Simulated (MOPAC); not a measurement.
**SeO2 (selenium dioxide) at PM6-D3H4**

Aim: the vertical ionisation energy of SeO2 (selenium dioxide) at PM6-D3H4, from 2 runs. 

The calculation is run with MOPAC 23.2.5.

7 further runs of the same task are left out: 7 set aside as unsound or not needed.

## 1. The structure to begin with

SeO2: 3 atoms, total charge 0, spin state singlet. SMILES: `O=[Se]=O`. The shape was relaxed beforehand at PM6-D3H4.

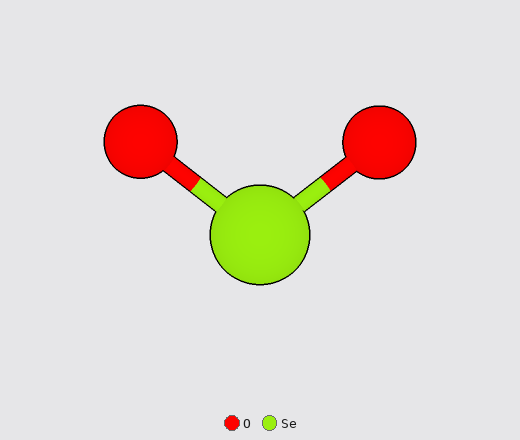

Viewed from a chosen angle; oxygen red, selenium green.

## 2. The harmonic vibrations at PM6-D3H4

job.mop reads:

```
PM6-D3H4 FORCE THERMO AUX(PRECISION=9) THREADS=1
job O2Se

O 0.495613 1 -1.225648 1 0.115963 1
Se -0.554019 1 -0.088002 1 -0.298904 1
O 0.114480 1 1.286351 1 0.183104 1
```

Run with:

```console
$ mopac job.mop
```

job.out:

```text
MOPAC v23.2.5
PM6-D3H4 CALCULATION RESULTS

 *  PM6-D3H4   - CORRECT DISPERSION AND HYDROGEN BOND TERMS USING THE D3H4 METHOD
 *  FORCE      - FORCE CALCULATION SPECIFIED
 *  THREADS=1  - MULTI-THREADING NOT USED
 *  AUX        - OUTPUT AUXILIARY INFORMATION
 *  THERMO     - THERMODYNAMIC QUANTITIES TO BE CALCULATED
PM6-D3H4 FORCE THERMO AUX(PRECISION=9) THREADS=1
 job O2Se

   ATOM   CHEMICAL          X               Y               Z
  NUMBER   SYMBOL      (ANGSTROMS)     (ANGSTROMS)     (ANGSTROMS)

     1       O          0.49561300  *  -1.22564800  *   0.11596300  *
     2      Se         -0.55401900  *  -0.08800200  *  -0.29890400  *
     3       O          0.11448000  *   1.28635100  *   0.18310400  *

          CARTESIAN COORDINATES

    NO.       ATOM           X           Y           Z

     1         O          0.4956     -1.2256      0.1160
     2        Se         -0.5540     -0.0880     -0.2989
     3         O          0.1145      1.2864      0.1831

           Empirical Formula: O2 Se  =     3 atoms

      MOLECULAR POINT GROUP   :   C2v

      RHF CALCULATION, NO. OF DOUBLY OCCUPIED LEVELS = 9

          HEAT OF FORMATION =     -14.759531 KCALS/MOLE

          CARTESIAN COORDINATE DERIVATIVES

   NUMBER  ATOM         X            Y            Z

     1       O     -0.001578     0.000248     0.000000
     2      Se      0.002389     0.001813     0.000000
     3       O     -0.000811    -0.002061     0.000000

 DIPOLE           X         Y         Z       TOTAL
 POINT-CHG.     3.469    -4.516     0.000     5.695
 HYBRID        -0.747     0.972    -0.000     1.226
 SUM            2.722    -3.544    -0.000     4.469

          GRADIENT NORM =   0.00406

          MOLECULAR WEIGHT =  110.96

          ROTATIONAL CONSTANTS IN CM(-1)

          A =    0.77674808   B =    0.32620933   C =    0.22973006

           PRINCIPAL MOMENTS OF INERTIA IN UNITS OF 10**(-40)*GRAM-CM**2

          A =       36.0384   B =       85.8122   C =      121.8506

          ORIENTATION OF MOLECULE IN FORCE CALCULATION

    NO.       ATOM         X         Y         Z

     1          O      -1.4310   -0.2233    0.0000
     2         Se       0.1715   -0.2233    0.0000
     3          O       0.5845    1.3251    0.0000

    FIRST DERIVATIVES WILL BE USED IN THE CALCULATION OF SECOND DERIVATIVES

          ESTIMATED TIME TO COMPLETE CALCULATION =        0.14 SECONDS

    FOR POINT-GROUP C2v  THERE ARE   4 UNIQUE SYMMETRY FUNCTIONS.

 STEP:   1 TIME =     0.00 SECS, INTEGRAL =      0.00 TIME LEFT: 172800.00
 STEP:   2 TIME =     0.00 SECS, INTEGRAL =      0.00 TIME LEFT: 172800.00
 STEP:   3 TIME =     0.00 SECS, INTEGRAL =      0.00 TIME LEFT: 172800.00
 STEP:   4 TIME =     0.00 SECS, INTEGRAL =      0.00 TIME LEFT: 172800.00
 STEP:   5 TIME =     0.01 SECS, INTEGRAL =      0.01 TIME LEFT: 172799.99
 STEP:   6 TIME =     0.00 SECS, INTEGRAL =      0.01 TIME LEFT: 172799.99
 STEP:   7                       INTEGRAL =      0.01 TIME LEFT: 172799.99
 STEP:   8                       INTEGRAL =      0.01 TIME LEFT: 172799.99
 STEP:   9                       INTEGRAL =      0.01 TIME LEFT: 172799.99

(To convert to Hartree/Bohr^2, multiply by (10^(-21) x N x a0^2)/(4.184 x 627.51) =  0.0642)

           FORCE MATRIX IN MILLIDYNES/ANGSTROM

                  O  1      Se  2       O  3
 ------------------------------------------
     O    1   7.320613
    Se    2   7.143265  10.790935
     O    3   0.457260   7.147001   7.320613

          HEAT OF FORMATION =     -14.759531 KCALS/MOLE

          ZERO POINT ENERGY       3.191 KCAL/MOL

           NORMAL COORDINATE ANALYSIS (Total motion = 1 Angstrom)

   Root No.       1         2         3

                 1 A1      2 A1      1 B2

                 307.3     936.9     987.9

           1    0.0556    0.4473    0.4308
           2    0.4336    0.0175   -0.0000
           3   -0.0000   -0.0000   -0.0000
           4    0.0765   -0.0638   -0.1098
           5   -0.0996    0.0831   -0.0843
           6    0.0000   -0.0000    0.0000
           7   -0.4333   -0.1322    0.1110
           8    0.0580   -0.4276    0.4162
           9    0.0000    0.0000   -0.0000

           MASS-WEIGHTED COORDINATE ANALYSIS (NORMAL COORDINATES)

   Root No.       1         2         3

                 1 A1      2 A1      1 B2

                 307.3     936.9     987.9

           1    0.0820    0.6631    0.6312
           2    0.6393    0.0260   -0.0000
           3   -0.0000   -0.0000   -0.0000
           4    0.2506   -0.2103   -0.3574
           5   -0.3263    0.2737   -0.2745
           6    0.0000   -0.0000    0.0000
           7   -0.6388   -0.1961    0.1627
           8    0.0855   -0.6340    0.6099
           9    0.0000    0.0000   -0.0000

          DESCRIPTION OF VIBRATIONS

 VIBRATION          1    1A1         ATOM PAIR     ENERGY CONTRIBUTION    RADIAL
 FREQUENCY           307.28         Se2 -- O 3         +50.0% ( 64.5%)      3.0%
 TRANSITION DIPOLE   1.9786         O 1 -- Se2         +50.0% ( 64.5%)      3.0%
 TRAVEL (Ang.)       0.1679
 REDUCED MASS        7.7830
 EFFECTIVE MASS     27.7772
 FORCE CONSTANT      0.4330

 VIBRATION          2    2A1         ATOM PAIR     ENERGY CONTRIBUTION    RADIAL
 FREQUENCY           936.85         O 1 -- Se2         +50.0% ( 71.3%)     92.6%
 TRANSITION DIPOLE   0.2445         Se2 -- O 3         +50.0% ( 71.3%)     92.6%
 TRAVEL (Ang.)       0.0991
 REDUCED MASS        7.3278
 EFFECTIVE MASS     21.0449
 FORCE CONSTANT      3.7894

 VIBRATION          3    1B2         ATOM PAIR     ENERGY CONTRIBUTION    RADIAL
 FREQUENCY           987.93         Se2 -- O 3         +50.0% ( 72.1%)     92.8%
 TRANSITION DIPOLE   2.7902         O 1 -- Se2         +50.0% ( 72.1%)     92.8%
 TRAVEL (Ang.)       0.0905
 REDUCED MASS        8.3371
 EFFECTIVE MASS     24.9203
 FORCE CONSTANT      4.7942

      SYMMETRY NUMBER FOR POINT-GROUP C2v =  2

          SYSTEM IS A GROUND STATE

 job O2Se

          MOLECULE IS NOT LINEAR

          THERE ARE  3 GENUINE VIBRATIONS IN THIS SYSTEM
          THIS THERMODYNAMICS CALCULATION IS LIMITED TO
          MOLECULES WHICH HAVE NO INTERNAL ROTATIONS

                    CALCULATED THERMODYNAMIC PROPERTIES
                                          *
   TEMP. (K)   PARTITION FUNCTION   H.O.F.    ENTHALPY  HEAT CAPACITY ENTROPY
                                   KCAL/MOL   CAL/MOLE    CAL/K/MOL  CAL/K/MOL

 298.00  VIB.     0.1319D+01                   311.2907     2.5007     1.5944
         ROT.     0.1095D+05                   888.2803     2.9808    21.4638
         INT.     0.1444D+05                  1199.5710     5.4815    23.0582
         TRA.     0.1130D+28                  1480.4672     4.9680    40.0257
         TOT.                      -14.760    2680.0382    10.4495    63.0840

 200.00  VIB.     0.1125D+01                   113.6752     1.5324     0.8031
         ROT.     0.6020D+04                   596.1613     2.9808    20.2752
         INT.     0.6775D+04                   709.8365     4.5132    21.0783
         TRA.     0.6213D+27                   993.6021     4.9680    38.0446
         TOT.                      -15.736    1703.4386     9.4812    59.1229

 210.00  VIB.     0.1142D+01                   129.4866     1.6300     0.8803
         ROT.     0.6477D+04                   625.9693     2.9808    20.4206
         INT.     0.7396D+04                   755.4560     4.6108    21.3008
         TRA.     0.6685D+27                  1043.2822     4.9680    38.2870
         TOT.                      -15.641    1798.7382     9.5788    59.5878

 220.00  VIB.     0.1159D+01                   146.2769     1.7282     0.9583
         ROT.     0.6945D+04                   655.7774     2.9808    20.5593
         INT.     0.8051D+04                   802.0543     4.7090    21.5176
         TRA.     0.7168D+27                  1092.9623     4.9680    38.5181
         TOT.                      -15.545    1895.0166     9.6770    60.0357

 230.00  VIB.     0.1177D+01                   164.0528     1.8271     1.0373
         ROT.     0.7424D+04                   685.5855     2.9808    20.6918
         INT.     0.8739D+04                   849.6383     4.8079    21.7291
         TRA.     0.7662D+27                  1142.6424     4.9680    38.7389
         TOT.                      -15.447    1992.2808     9.7759    60.4681

 240.00  VIB.     0.1196D+01                   182.8206     1.9265     1.1172
         ROT.     0.7914D+04                   715.3935     2.9808    20.8186
         INT.     0.9464D+04                   898.2141     4.9073    21.9358
         TRA.     0.8167D+27                  1192.3226     4.9680    38.9504
         TOT.                      -15.349    2090.5367     9.8753    60.8862

 250.00  VIB.     0.1215D+01                   202.5845     2.0263     1.1979
         ROT.     0.8413D+04                   745.2016     2.9808    20.9403
         INT.     0.1022D+05                   947.7861     5.0071    22.1382
         TRA.     0.8683D+27                  1242.0027     4.9680    39.1532
         TOT.                      -15.250    2189.7887     9.9751    61.2914

 260.00  VIB.     0.1236D+01                   223.3463     2.1261     1.2793
         ROT.     0.8923D+04                   775.0097     2.9808    21.0572
         INT.     0.1102D+05                   998.3560     5.1069    22.3365
         TRA.     0.9209D+27                  1291.6828     4.9680    39.3480
         TOT.                      -15.150    2290.0388    10.0749    61.6845

 270.00  VIB.     0.1256D+01                   245.1053     2.2256     1.3614
         ROT.     0.9443D+04                   804.8177     2.9808    21.1697
         INT.     0.1186D+05                  1049.9230     5.2065    22.5311
         TRA.     0.9745D+27                  1341.3629     4.9680    39.5355
         TOT.                      -15.048    2391.2859    10.1745    62.0666

 280.00  VIB.     0.1278D+01                   267.8575     2.3247     1.4441
         ROT.     0.9972D+04                   834.6258     2.9808    21.2781
         INT.     0.1274D+05                  1102.4833     5.3055    22.7222
         TRA.     0.1029D+28                  1391.0430     4.9680    39.7162
         TOT.                      -14.946    2493.5263    10.2735    62.4385

 290.00  VIB.     0.1300D+01                   291.5961     2.4229     1.5274
         ROT.     0.1051D+05                   864.4339     2.9808    21.3827
         INT.     0.1367D+05                  1156.0299     5.4037    22.9101
         TRA.     0.1085D+28                  1440.7231     4.9680    39.8905
         TOT.                      -14.843    2596.7530    10.3717    62.8007

 300.00  VIB.     0.1323D+01                   316.3114     2.5200     1.6112
         ROT.     0.1106D+05                   894.2419     2.9808    21.4838
         INT.     0.1464D+05                  1210.5533     5.5008    23.0950
         TRA.     0.1141D+28                  1490.4032     4.9680    40.0590
         TOT.                      -14.739    2700.9565    10.4688    63.1539

 310.00  VIB.     0.1347D+01                   341.9912     2.6157     1.6954
         ROT.     0.1162D+05                   924.0500     2.9808    21.5815
         INT.     0.1565D+05                  1266.0411     5.5965    23.2769
         TRA.     0.1199D+28                  1540.0833     4.9680    40.2219
         TOT.                      -14.633    2806.1244    10.5646    63.4988

 320.00  VIB.     0.1372D+01                   368.6209     2.7099     1.7799
         ROT.     0.1218D+05                   953.8580     2.9808    21.6761
         INT.     0.1671D+05                  1322.4789     5.6907    23.4561
         TRA.     0.1257D+28                  1589.7634     4.9680    40.3796
         TOT.                      -14.527    2912.2423    10.6587    63.8357

 330.00  VIB.     0.1397D+01                   396.1839     2.8024     1.8647
         ROT.     0.1276D+05                   983.6661     2.9808    21.7679
         INT.     0.1782D+05                  1379.8500     5.7832    23.6326
         TRA.     0.1317D+28                  1639.4435     4.9680    40.5325
         TOT.                      -14.420    3019.2935    10.7512    64.1651

 340.00  VIB.     0.1423D+01                   424.6618     2.8929     1.9497
         ROT.     0.1334D+05                  1013.4742     2.9808    21.8569
         INT.     0.1899D+05                  1438.1360     5.8737    23.8066
         TRA.     0.1377D+28                  1689.1236     4.9680    40.6808
         TOT.                      -14.312    3127.2596    10.8417    64.4874

 350.00  VIB.     0.1449D+01                   454.0349     2.9814     2.0349
         ROT.     0.1394D+05                  1043.2822     2.9808    21.9433
         INT.     0.2020D+05                  1497.3171     5.9622    23.9782
         TRA.     0.1438D+28                  1738.8037     4.9680    40.8248
         TOT.                      -14.203    3236.1208    10.9302    64.8030

 360.00  VIB.     0.1477D+01                   484.2821     3.0677     2.1201
         ROT.     0.1454D+05                  1073.0903     2.9808    22.0272
         INT.     0.2147D+05                  1557.3724     6.0485    24.1473
         TRA.     0.1500D+28                  1788.4838     4.9680    40.9648
         TOT.                      -14.094    3345.8562    11.0165    65.1121

 370.00  VIB.     0.1505D+01                   515.3816     3.1518     2.2053
         ROT.     0.1515D+05                  1102.8984     2.9808    22.1089
         INT.     0.2280D+05                  1618.2800     6.1326    24.3142
         TRA.     0.1563D+28                  1838.1639     4.9680    41.1009
         TOT.                      -13.983    3456.4439    11.1006    65.4151

 380.00  VIB.     0.1534D+01                   547.3110     3.2337     2.2904
         ROT.     0.1577D+05                  1132.7064     2.9808    22.1884
         INT.     0.2418D+05                  1680.0174     6.2145    24.4788
         TRA.     0.1627D+28                  1887.8440     4.9680    41.2334
         TOT.                      -13.872    3567.8614    11.1825    65.7122

 390.00  VIB.     0.1564D+01                   580.0471     3.3132     2.3755
         ROT.     0.1639D+05                  1162.5145     2.9808    22.2658
         INT.     0.2563D+05                  1742.5616     6.2940    24.6413
         TRA.     0.1692D+28                  1937.5242     4.9680    41.3624
         TOT.                      -13.759    3680.0857    11.2620    66.0037

 400.00  VIB.     0.1594D+01                   613.5667     3.3904     2.4603
         ROT.     0.1703D+05                  1192.3226     2.9808    22.3413
         INT.     0.2714D+05                  1805.8893     6.3712    24.8016
         TRA.     0.1757D+28                  1987.2043     4.9680    41.4882
         TOT.                      -13.646    3793.0935    11.3392    66.2898

   *: NOTE: HEATS OF FORMATION ARE RELATIVE TO THE
            ELEMENTS IN THEIR STANDARD STATE AT 298K
              (=  Standard Enthalpy of Formation).

            Hvib:  Zero-point energy is not included.
                   frequencies of less than zero cm-1 are not included.
            Hrot = (3/2)RT
            Htra = (3/2)RT + pV = (5/2)RT

            Heat capacity is Cp, not Cv

           FORCE CONSTANT IN CARTESIAN COORDINATES (Millidynes/A)

    ATOM   CHEMICAL       X               Y               Z
   NUMBER   SYMBOL  FORCE CONSTANT  FORCE CONSTANT  FORCE CONSTANT

      1       O        7.311019        0.369801        0.001279
      2      Se        7.877773        6.946954        0.003521
      3       O        0.924481        6.756339        0.001279

 *                    *
 * JOB ENDED NORMALLY *
 *                    *

 TOTAL JOB TIME:             0.05 SECONDS

 == MOPAC DONE ==
```

It took 0.06 s on 1 thread of Arm Neoverse N1, shared host.

## 3. The doublet cation: the energy at PM6-D3H4

run.mop reads:

```
PM6-D3H4 1SCF DOUBLET CHARGE=1 DISP AUX(PRECISION=6) T=10M THREADS=1
PM6-D3H4 energy

O 0.495613 1 -1.225648 1 0.115963 1
Se -0.554019 1 -0.088002 1 -0.298904 1
O 0.114480 1 1.286351 1 0.183104 1
```

Run with:

```console
$ mopac run.mop
```

run.out:

```text
MOPAC v23.2.5
PM6-D3H4 CALCULATION RESULTS

 *  PM6-D3H4   - CORRECT DISPERSION AND HYDROGEN BOND TERMS USING THE D3H4 METHOD
 *  DOUBLET    - SPIN STATE DEFINED AS A DOUBLET
 *
 *
 *
 *                 CHARGE ON SYSTEM = +1
 *
 *
 *
 *  1SCF       - DO 1 SCF AND THEN STOP
 *  THREADS=1  - MULTI-THREADING NOT USED
 *  AUX        - OUTPUT AUXILIARY INFORMATION
 *  DISP       - PRINT DISPERSION AND HYDROGEN BOND ENERGIES
PM6-D3H4 1SCF DOUBLET CHARGE=1 DISP AUX(PRECISION=6) T=10M THREADS=1
 PM6-D3H4 energy

   ATOM   CHEMICAL          X               Y               Z
  NUMBER   SYMBOL      (ANGSTROMS)     (ANGSTROMS)     (ANGSTROMS)

     1       O          0.49561300  *  -1.22564800  *   0.11596300  *
     2      Se         -0.55401900  *  -0.08800200  *  -0.29890400  *
     3       O          0.11448000  *   1.28635100  *   0.18310400  *

          CARTESIAN COORDINATES

    NO.       ATOM           X           Y           Z

     1         O          0.4956     -1.2256      0.1160
     2        Se         -0.5540     -0.0880     -0.2989
     3         O          0.1145      1.2864      0.1831

           Empirical Formula: O2 Se  =     3 atoms

      MOLECULAR POINT GROUP   :   C2v

 DOUBLET STATE CALCULATION

          UHF CALCULATION, NO. OF ALPHA ELECTRONS =    9
                           NO. OF BETA  ELECTRONS =    8

 -------------------------------------------------------------------------------
 PM6-D3H4 1SCF DOUBLET CHARGE=1 DISP AUX(PRECISION=6) T=10M THREADS=1
 PM6-D3H4 energy

     1SCF WAS SPECIFIED, SO BFGS WAS NOT USED
     SCF FIELD WAS ACHIEVED

                              PM6-D3H4 CALCULATION

          FINAL HEAT OF FORMATION =        215.73930 KCAL/MOL =     902.65322 KJ/MOL

          TOTAL ENERGY            =     -16412.03956 KCAL/MOL = ELECTRONIC ENERGY + CORE-CORE REPULSION
          ENERGY OF ATOMS         =      16627.78308 KCAL/MOL
                              SUM =        215.74352 KCAL/MOL
          DISPERSION ENERGY       =         -0.00422 KCAL/MOL
                              SUM =        215.73930 KCAL/MOL = FINAL HEAT OF FORMATION

          TOTAL ENERGY            =       -711.69339 EV
          ELECTRONIC ENERGY       =      -1319.95251 EV
          CORE-CORE REPULSION     =        608.25912 EV
          COSMO AREA              =         79.86 SQUARE ANGSTROMS
          COSMO VOLUME            =         62.97 CUBIC ANGSTROMS

          IONIZATION POTENTIAL    =         15.754864 EV
          ALPHA SOMO LUMO (EV)    =        -16.487 -8.445
          BETA  SOMO LUMO (EV)    =        -15.755 -9.372
          NO. OF ALPHA ELECTRONS  =          9
          NO. OF BETA  ELECTRONS  =          8
          MOLECULAR WEIGHT        =        110.9588         POINT GROUP:  C2v

          MOLECULAR DIMENSIONS (Angstroms)

            Atom       Atom       Distance
            O     3    O     1     2.54164
           Se     2    O     1     0.97627
            O     1   Se     2     0.00000

          SCF CALCULATIONS        =          1

          WALL-CLOCK TIME         =      0.008 SECONDS
          COMPUTATION TIME        =      0.014 SECONDS

   ATOM   CHEMICAL          X               Y               Z
  NUMBER   SYMBOL      (ANGSTROMS)     (ANGSTROMS)     (ANGSTROMS)

     1       O          0.49561300  *  -1.22564800  *   0.11596300  *
     2      Se         -0.55401900  *  -0.08800200  *  -0.29890400  *
     3       O          0.11448000  *   1.28635100  *   0.18310400  *

                             CARTESIAN COORDINATES

   1    O        0.495613000    -1.225648000     0.115963000
   2   Se       -0.554019000    -0.088002000    -0.298904000
   3    O        0.114480000     1.286351000     0.183104000

           Empirical Formula: O2 Se  =     3 atoms

      MOLECULAR POINT GROUP   :   C2v

          ALPHA EIGENVALUES
 -37.03611 -36.83730 -24.64693 -21.74398 -21.00426 -20.88891 -20.05896 -18.30252
 -16.48702  -8.44453  -7.14323  -5.78380

           BETA EIGENVALUES
 -34.52117 -34.02179 -23.55785 -20.62370 -20.14835 -18.63399 -16.58895 -15.75486
  -9.37154  -8.14834  -5.72515  -5.57516

              NET ATOMIC CHARGES AND DIPOLE CONTRIBUTIONS

  ATOM NO.   TYPE          CHARGE      No. of ELECS.   s-Pop       p-Pop
    1          O          -0.223152        6.2232     1.91450     4.30865
    2         Se           1.446373        4.5536     1.93957     2.61406
    3          O          -0.223222        6.2232     1.91450     4.30873
 DIPOLE           X         Y         Z       TOTAL
 POINT-CHG.    -3.032    -0.418    -1.583     3.445
 HYBRID         0.935     0.129     0.488     1.063
 SUM           -2.097    -0.289    -1.094     2.383

          ATOMIC ORBITAL ELECTRON POPULATIONS

     Atom    s        px        py        pz
    1  O   1.91450   1.58772   1.13296   1.58797
    2 Se   1.93957   0.94014   0.82228   0.85164
    3  O   1.91450   1.56341   1.15511   1.59021

                    (SZ)    =    0.500000
                    (S**2)  =    0.883682

          ATOMIC ORBITAL SPIN POPULATIONS

    Atom   Total    s     px     py     pz
         Atomic
    1  O  0.7010  0.001  0.054  0.549  0.097
    2 Se -0.4017 -0.010 -0.180 -0.047 -0.165
    3  O  0.7007  0.001  0.203  0.413  0.083

 *                    *
 * JOB ENDED NORMALLY *
 *                    *

 TOTAL JOB TIME:             0.02 SECONDS

 == MOPAC DONE ==
```

Wall time 0.04 s (1 thread of Arm Neoverse N1, shared host).

## 4. Outcome

At PM6-D3H4:

| quantity | value |
| --- | --- |
| run 2, PM6-D3H4: heat of formation | -14.8 kcal/mol |
| run 2, PM6-D3H4: lowest harmonic wavenumber | 307 cm⁻¹ |
| run 2, PM6-D3H4: highest harmonic wavenumber | 988 cm⁻¹ |
| run 2, PM6-D3H4: zero-point energy | 13.4 kJ/mol |
| doublet cation: total energy | -26.15425 Eh |
| doublet cation: HOMO energy (over α and β) | -15.76 eV |
| doublet cation: LUMO energy (over α and β) | -9.37 eV |
| doublet cation: dispersion energy | -0.02 kJ/mol |
| doublet cation: heat of formation | 215.7 kcal/mol |
| doublet cation: ⟨S²⟩ | 0.884 |
| vertical ionisation energy (to the doublet cation) | 9.995 eV |

**Reading.** Removing an electron at fixed nuclei costs 10.00 eV (230 kcal/mol). All 3 modes (run 2, PM6-D3H4) are real, so the shape is a minimum at this level. ⟨S²⟩ (doublet cation) is 0.88 where a pure doublet has 0.75: the reference is spin-contaminated.
